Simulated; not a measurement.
## Geometry relaxation of Ti34Ga2O72 (part 1 of 3)

The run: geometry relaxation of Ti34Ga2O72 (defect cell, 108 atoms in the cell). Method and program: DFT, PBEsol, PAW, plane waves.

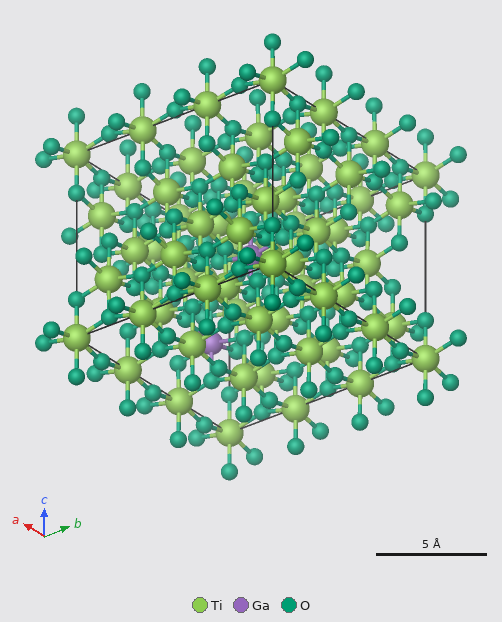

*The structure as given in the input (ball-and-stick view of the cell of the calculation, seen at an oblique angle; bonded neighbours outside the cell are drawn too). An atom can appear more than once, as a periodic image.*

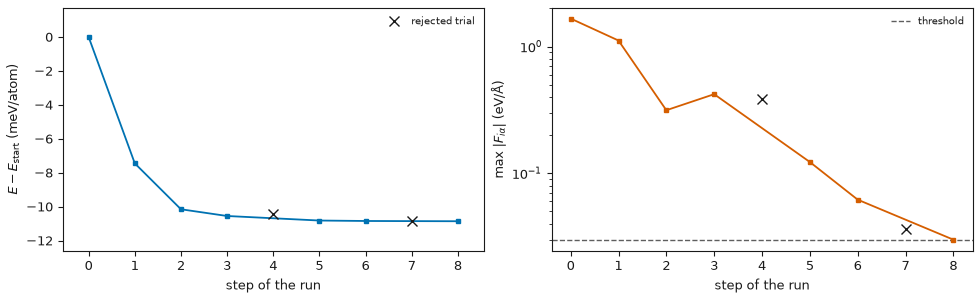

*Progress of the relaxation, step by step (the first geometry is step 0 here and step 1 in the log).*

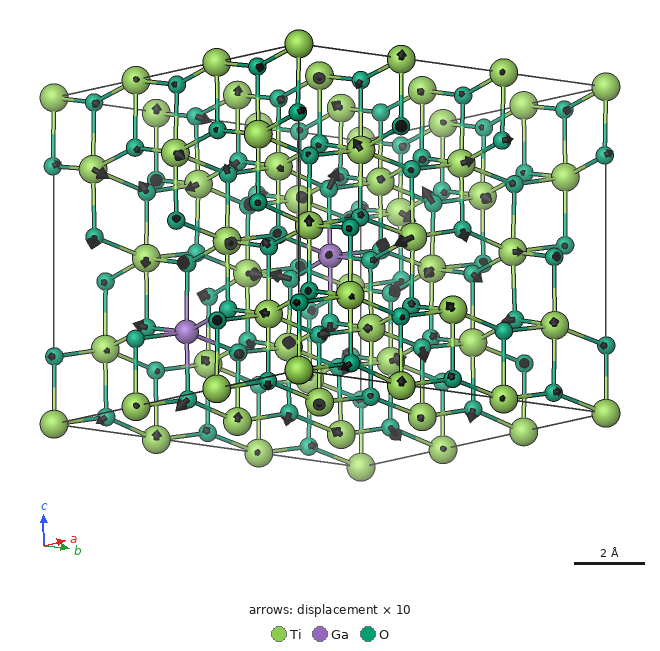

*The starting structure with the displacements as black arrows, magnified 10 times (ball-and-stick view of the cell of the calculation, seen at an oblique angle).*

The atom that moves furthest is O50 (0.073 Å). By element the largest moves are O 0.073 Å, Ti 0.067 Å, Ga 0.022 Å. The lattice vectors keep their values. Distances before and after: Ti28–O50 1.999 → 1.876 Å, Ti28–O47 1.861 → 1.955 Å, Ti13–O42 1.884 → 1.965 Å, Ti31–O105 1.908 → 1.989 Å. Among the angles that change: O50–Ti13–O77 75.4° → 79.8°, O58–Ti5–O59 153.0° → 157.3°, O78–Ti31–O96 98.4° → 102.4°. The energy falls by 10.9 meV per atom in 8 geometry steps. The largest force component goes from 1.7 to 0.03 eV/Å. The line search rejected the trial steps at points 4, 7 (counted from 0) and went back. (Atoms are counted from 1 in the order of the input.)

The input that produced these results follows, with the program's output.

### Input
```yaml
crystal:
  lattice:
    - [11.311282, 0.000005, -0.000027]
    - [0.000005, 11.311282, -0.000027]
    - [-0.000023, -0.000023, 9.548388]
  atoms:
    - { symbol: Ti, position: [0.000074, 0.000684, 0.999927] }
    - { symbol: Ti, position: [0.997795, 0.335648, 0.997168] }
    - { symbol: Ti, position: [0.000555, 0.667247, 0.999136] }
    - { symbol: Ti, position: [0.332467, 0.002499, 0.998617] }
    - { symbol: Ti, position: [0.332696, 0.332867, 0.996774] }
    - { symbol: Ti, position: [0.335550, 0.668550, 0.000665] }
    - { symbol: Ti, position: [0.665012, 0.000197, 0.998185] }
    - { symbol: Ti, position: [0.669239, 0.331892, 0.000473] }
    - { symbol: Ti, position: [0.665580, 0.669150, 0.000564] }
    - { symbol: Ti, position: [0.002488, 0.165337, 0.250985] }
    - { symbol: Ti, position: [0.002609, 0.500208, 0.250163] }
    - { symbol: Ti, position: [0.999579, 0.834107, 0.247124] }
    - { symbol: Ti, position: [0.331392, 0.499810, 0.247250] }
    - { symbol: Ti, position: [0.329796, 0.834235, 0.248017] }
    - { symbol: Ti, position: [0.666812, 0.167404, 0.249113] }
    - { symbol: Ti, position: [0.666781, 0.502088, 0.250182] }
    - { symbol: Ti, position: [0.666379, 0.833417, 0.249219] }
    - { symbol: Ti, position: [0.164512, 0.996737, 0.753196] }
    - { symbol: Ti, position: [0.170567, 0.335036, 0.751401] }
    - { symbol: Ti, position: [0.163893, 0.666597, 0.749335] }
    - { symbol: Ti, position: [0.497287, 0.999252, 0.748723] }
    - { symbol: Ti, position: [0.500373, 0.332295, 0.750838] }
    - { symbol: Ti, position: [0.498590, 0.665599, 0.748044] }
    - { symbol: Ti, position: [0.834779, 0.000172, 0.750290] }
    - { symbol: Ti, position: [0.835926, 0.333451, 0.745500] }
    - { symbol: Ti, position: [0.831488, 0.663582, 0.748413] }
    - { symbol: Ti, position: [0.169008, 0.166617, 0.502355] }
    - { symbol: Ti, position: [0.164051, 0.499800, 0.500401] }
    - { symbol: Ti, position: [0.168744, 0.832698, 0.499690] }
    - { symbol: Ti, position: [0.501206, 0.164743, 0.500075] }
    - { symbol: Ti, position: [0.498914, 0.833773, 0.503554] }
    - { symbol: Ti, position: [0.833350, 0.167211, 0.492725] }
    - { symbol: Ti, position: [0.835570, 0.502834, 0.501643] }
    - { symbol: Ti, position: [0.830952, 0.832080, 0.499846] }
    - { symbol: Ga, position: [0.332830, 0.167067, 0.249345] }
    - { symbol: Ga, position: [0.501632, 0.500362, 0.498795] }
    - { symbol: O, position: [0.001470, 0.000628, 0.207007] }
    - { symbol: O, position: [0.999104, 0.332929, 0.208195] }
    - { symbol: O, position: [0.000823, 0.667504, 0.207540] }
    - { symbol: O, position: [0.334751, 0.998784, 0.205573] }
    - { symbol: O, position: [0.331484, 0.336226, 0.208723] }
    - { symbol: O, position: [0.332546, 0.662866, 0.207275] }
    - { symbol: O, position: [0.666112, 0.001531, 0.207425] }
    - { symbol: O, position: [0.665391, 0.332602, 0.207153] }
    - { symbol: O, position: [0.669615, 0.665189, 0.211581] }
    - { symbol: O, position: [0.000720, 0.168013, 0.458921] }
    - { symbol: O, position: [0.004005, 0.501309, 0.455054] }
    - { symbol: O, position: [0.000475, 0.831806, 0.456758] }
    - { symbol: O, position: [0.337889, 0.165113, 0.458174] }
    - { symbol: O, position: [0.336581, 0.503188, 0.455084] }
    - { symbol: O, position: [0.334152, 0.831607, 0.455190] }
    - { symbol: O, position: [0.666826, 0.168582, 0.455709] }
    - { symbol: O, position: [0.667141, 0.498794, 0.457526] }
    - { symbol: O, position: [0.665081, 0.833287, 0.460413] }
    - { symbol: O, position: [0.002208, 0.169012, 0.043366] }
    - { symbol: O, position: [0.999266, 0.501858, 0.039347] }
    - { symbol: O, position: [0.998704, 0.831292, 0.040811] }
    - { symbol: O, position: [0.334692, 0.170142, 0.042738] }
    - { symbol: O, position: [0.335051, 0.499365, 0.044255] }
    - { symbol: O, position: [0.335409, 0.828714, 0.043658] }
    - { symbol: O, position: [0.665906, 0.166335, 0.043999] }
    - { symbol: O, position: [0.665432, 0.501175, 0.039936] }
    - { symbol: O, position: [0.666268, 0.834499, 0.045644] }
    - { symbol: O, position: [0.998381, 0.998192, 0.789998] }
    - { symbol: O, position: [0.996815, 0.335543, 0.792585] }
    - { symbol: O, position: [0.998378, 0.663958, 0.791463] }
    - { symbol: O, position: [0.333098, 0.998827, 0.791957] }
    - { symbol: O, position: [0.334740, 0.334283, 0.794407] }
    - { symbol: O, position: [0.334993, 0.666090, 0.792045] }
    - { symbol: O, position: [0.667486, 0.001091, 0.790732] }
    - { symbol: O, position: [0.667780, 0.332739, 0.793170] }
    - { symbol: O, position: [0.666068, 0.667339, 0.794300] }
    - { symbol: O, position: [0.168486, 0.168608, 0.289992] }
    - { symbol: O, position: [0.166865, 0.498216, 0.293411] }
    - { symbol: O, position: [0.166334, 0.834889, 0.290190] }
    - { symbol: O, position: [0.502212, 0.167255, 0.291206] }
    - { symbol: O, position: [0.502217, 0.500189, 0.293784] }
    - { symbol: O, position: [0.500123, 0.829598, 0.289828] }
    - { symbol: O, position: [0.835169, 0.166229, 0.292090] }
    - { symbol: O, position: [0.831856, 0.500968, 0.289634] }
    - { symbol: O, position: [0.835465, 0.835829, 0.292416] }
    - { symbol: O, position: [0.164467, 0.999897, 0.958272] }
    - { symbol: O, position: [0.163611, 0.331483, 0.959358] }
    - { symbol: O, position: [0.165433, 0.667379, 0.957262] }
    - { symbol: O, position: [0.501537, 0.001004, 0.957254] }
    - { symbol: O, position: [0.498071, 0.334705, 0.959287] }
    - { symbol: O, position: [0.499489, 0.666606, 0.960090] }
    - { symbol: O, position: [0.833468, 0.998153, 0.957564] }
    - { symbol: O, position: [0.834470, 0.334656, 0.960361] }
    - { symbol: O, position: [0.833779, 0.668342, 0.956606] }
    - { symbol: O, position: [0.168494, 0.998211, 0.545207] }
    - { symbol: O, position: [0.164224, 0.333915, 0.541731] }
    - { symbol: O, position: [0.166847, 0.665162, 0.540571] }
    - { symbol: O, position: [0.501222, 0.998970, 0.540567] }
    - { symbol: O, position: [0.498236, 0.334134, 0.541551] }
    - { symbol: O, position: [0.501379, 0.665608, 0.537789] }
    - { symbol: O, position: [0.834756, 0.999741, 0.541773] }
    - { symbol: O, position: [0.832980, 0.333144, 0.539851] }
    - { symbol: O, position: [0.834819, 0.665272, 0.545706] }
    - { symbol: O, position: [0.166723, 0.169758, 0.705412] }
    - { symbol: O, position: [0.163935, 0.502192, 0.708297] }
    - { symbol: O, position: [0.163972, 0.836572, 0.709296] }
    - { symbol: O, position: [0.500580, 0.168192, 0.705657] }
    - { symbol: O, position: [0.498695, 0.497992, 0.704043] }
    - { symbol: O, position: [0.501865, 0.835756, 0.703322] }
    - { symbol: O, position: [0.834352, 0.167568, 0.706964] }
    - { symbol: O, position: [0.834254, 0.499733, 0.708704] }
    - { symbol: O, position: [0.833968, 0.835432, 0.707156] }
  symmetry: { detect: false }
kpoints:
  mp_grid: { grid: [1, 1, 1], shift: [0.25, 0.25, 0.25] }
hamiltonian:
  xc: pbesol
scf:
  occupations: { method: fermi_dirac, width: 0.01 }
relax:
  f_tol: 0.03
  max_steps: 80
  escape_saddle: false
  adjacent_minimum: "off"
output:
  forces: true
  eigenvalues: true
  populations: true
```

Launch command:
```bash
dft run in.yaml --threads 4 --pin off --max-ram 61750MiB --runs-dir r --events-out ev --progress --plain --backend cuda --devices 0, --max-vram 37GiB
```

### Log
```
Pseudopotentials: kind: paw
Functional definition: PBEsol
  exchange = pbesol_x
  correlation = pbesol_c
Crystal: 108 atoms, lattice volume = 1221.669 Å³
Basis set: ecut = 420 eV, 23803 PW (Γ), exchange–correlation on 160×160×128 points (8 copies of the dense FFT grid, shifted against one another)
Bands: 541, of which v1, the nominal top of the filled ones, is band 433 counted from 1 (432 counted from 0)
Symmetry: 1 space group operations
k-points: 1
Non-local potential: Ti, projectors of the file, l = 0: 3, l = 1: 2, l = 2: 3, l = 3: 1
Non-local potential: Ga, projectors of the file, l = 0: 2, l = 1: 2, l = 2: 3, l = 3: 1
Non-local potential: O, projectors of the file, l = 0: 2, l = 1: 2, l = 2: 1
PAW form: soft (Blöchl's): semilocal exchange-correlation on the pseudo side does not see the compensation charge
PAW frozen core: Ti, regenerated for the run's functional, and the local potential with it (the file was generated under x = pbe(κ = 0.804, μ = 0.2195149727645171), c = pbe(β = 0.06672455060314922))
PAW frozen core: Ga, regenerated for the run's functional, and the local potential with it (the file was generated under x = pbe(κ = 0.804, μ = 0.2195149727645171), c = pbe(β = 0.06672455060314922))
PAW frozen core: O, regenerated for the run's functional, and the local potential with it (the file was generated under x = pbe(κ = 0.804, μ = 0.2195149727645171), c = pbe(β = 0.06672455060314922))
PAW one-centre angular grid: Ti, 590 points (default); XC on 64 Gauss nodes
PAW one-centre angular grid: Ga, 590 points (default); XC on 64 Gauss nodes
PAW one-centre angular grid: O, 110 points (default); XC on 64 Gauss nodes
Initial density: superposition of atomic densities (neutral atoms: chi_scale 0, normalization atom), corrected by the library's trained network
Initial wavefunctions: pseudopotential atomic-orbital guess
Functional: x = pbesol(κ = 0.804, μ = 0.12345679012345678), c = pbesol(β = 0.046)
SCF iter   1: F=—  HF=-132121.491689 eV  |F-HF|=—  |Δ(HF+E_count)|=         —  Δρ=2.30e-2  dr2=8.29e0  ethr=1.77e-3  ⟨swp⟩=5.0  Hψ=1906  notcnv=0  defer=97
preconditioner: auto → LDOS  [insulator: Δε(μ)=0.048 eV  Ē_g=9.819 eV  σ=0.010 eV  W_gap=0.83  n_scr=346 (ndim 8)  ℏωp=25.9 eV  f_vac=0.102  D(μ)=30.72/eV (n_scr^D=210)  ε∞_Penn≈8.0  β→1.0]
SCF iter   2: F=—  HF=-132123.055543 eV  |F-HF|=—  |Δ(HF+E_count)|=    1.56e0  Δρ=3.67e-2  dr2=1.58e1  ethr=9.57e-4  ⟨swp⟩=2.0  Hψ=926  notcnv=0  defer=102
SCF iter   3: F=—  HF=-132120.935934 eV  |F-HF|=—  |Δ(HF+E_count)|=    2.12e0  Δρ=1.93e-2  dr2=4.66e0  ethr=9.57e-4  ⟨swp⟩=3.0  Hψ=661  notcnv=0  defer=102
SCF iter   4: F=—  HF=-132120.507614 eV  |F-HF|=—  |Δ(HF+E_count)|=   4.28e-1  Δρ=9.23e-3  dr2=1.64e0  ethr=5.38e-4  ⟨swp⟩=4.0  Hψ=662  notcnv=0  defer=102
SCF iter   5: F=—  HF=-132120.461636 eV  |F-HF|=—  |Δ(HF+E_count)|=   4.60e-2  Δρ=6.81e-3  dr2=8.58e-1  ethr=1.89e-4  ⟨swp⟩=2.0  Hψ=629  notcnv=0  defer=101
SCF iter   6: F=—  HF=-132120.408140 eV  |F-HF|=—  |Δ(HF+E_count)|=   5.35e-2  Δρ=3.23e-3  dr2=1.36e-1  ethr=9.90e-5  ⟨swp⟩=5.0  Hψ=669  notcnv=0  defer=101
SCF iter   7: F=—  HF=-132120.421437 eV  |F-HF|=—  |Δ(HF+E_count)|=   1.33e-2  Δρ=2.32e-3  dr2=8.81e-2  ethr=1.57e-5  ⟨swp⟩=2.0  Hψ=1063  notcnv=0  defer=101
SCF iter   8: F=—  HF=-132120.426186 eV  |F-HF|=—  |Δ(HF+E_count)|=   4.75e-3  Δρ=1.57e-3  dr2=3.82e-2  ethr=1.02e-5  ⟨swp⟩=4.0  Hψ=664  notcnv=0  defer=101
SCF iter   9: F=—  HF=-132120.428908 eV  |F-HF|=—  |Δ(HF+E_count)|=   2.72e-3  Δρ=9.52e-4  dr2=1.89e-2  ethr=4.41e-6  ⟨swp⟩=2.0  Hψ=660  notcnv=0  defer=101
SCF iter  10: F=—  HF=-132120.427868 eV  |F-HF|=—  |Δ(HF+E_count)|=   1.04e-3  Δρ=7.34e-4  dr2=8.30e-3  ethr=2.18e-6  ⟨swp⟩=2.0  Hψ=761  notcnv=0  defer=101
SCF iter  11: F=—  HF=-132120.427353 eV  |F-HF|=—  |Δ(HF+E_count)|=   5.16e-4  Δρ=3.65e-4  dr2=2.20e-3  ethr=9.59e-7  ⟨swp⟩=2.0  Hψ=660  notcnv=0  defer=101
SCF iter  12: F=—  HF=-132120.427222 eV  |F-HF|=—  |Δ(HF+E_count)|=   1.31e-4  Δρ=2.30e-4  dr2=9.04e-4  ethr=2.53e-7  ⟨swp⟩=2.0  Hψ=621  notcnv=0  defer=101
SCF iter  13: F=—  HF=-132120.427160 eV  |F-HF|=—  |Δ(HF+E_count)|=   6.14e-5  Δρ=1.58e-4  dr2=3.64e-4  ethr=1.04e-7  ⟨swp⟩=3.0  Hψ=659  notcnv=0  defer=101
SCF iter  14: F=—  HF=-132120.427158 eV  |F-HF|=—  |Δ(HF+E_count)|=   2.36e-6  Δρ=1.10e-4  dr2=1.70e-4  ethr=4.20e-8  ⟨swp⟩=2.0  Hψ=599  notcnv=0  defer=101
SCF iter  15: F=—  HF=-132120.427156 eV  |F-HF|=—  |Δ(HF+E_count)|=   1.59e-6  Δρ=7.36e-5  dr2=7.80e-5  ethr=1.96e-8  ⟨swp⟩=2.0  Hψ=645  notcnv=0  defer=101
SCF iter  16: F=—  HF=-132120.427154 eV  |F-HF|=—  |Δ(HF+E_count)|=   2.02e-6  Δρ=4.97e-5  dr2=3.73e-5  ethr=9.00e-9  ⟨swp⟩=3.0  Hψ=687  notcnv=0  defer=101
SCF iter  17: F=-132120.427139 eV  HF=-132120.427152 eV  |F-HF|=1.38e-5  |Δ(HF+E_count)|=   1.66e-6  Δρ=3.56e-5  dr2=1.87e-5  ethr=2.60e-9  ⟨swp⟩=10.0  Hψ=2197  notcnv=0
SCF 1 converged in 17 iterations: F = -132120.427139 eV  dr2 = 1.87e-5
  greatest PAW one-centre occupation: 0.999 electrons in one spin orbital (limit 2), on the Ti atom at site 12 (counted from 0), in its partial waves of l = 0
relax step   1: F+E_penalty+E_count = -132120.42713865 eV  Δ(F+E_penalty+E_count) = +0.000e0 eV  max|allowed force component| = 1.662e0 eV/Å  Δτ_max = 0.0000 Å  (17 SCF iters, dr2 threshold 2.25e-5 eV, accepted)
Initial density: handed on by an earlier stage of this run
Initial wavefunctions: those handed on with the density
iter 1 solved again at ethr=2.86e-5 eV; its pass at ethr=3.10e-3 eV (dr2=2.48e-1 eV) is discarded
preconditioner: auto → LDOS  [insulator: Δε(μ)=0.043 eV  Ē_g=9.949 eV  σ=0.010 eV  W_gap=0.79  n_scr=346 (ndim 8)  ℏωp=25.9 eV  f_vac=0.097  D(μ)=37.55/eV (n_scr^D=274)  ε∞_Penn≈7.8  β→1.0]
```

Cost: the PBEsol relaxation behind this (108 atoms in its input) took 28 s (wall time) on one NVIDIA H100 GPU, with 4 threads of AMD EPYC 7R13. The host was shared, and the program was a development build.
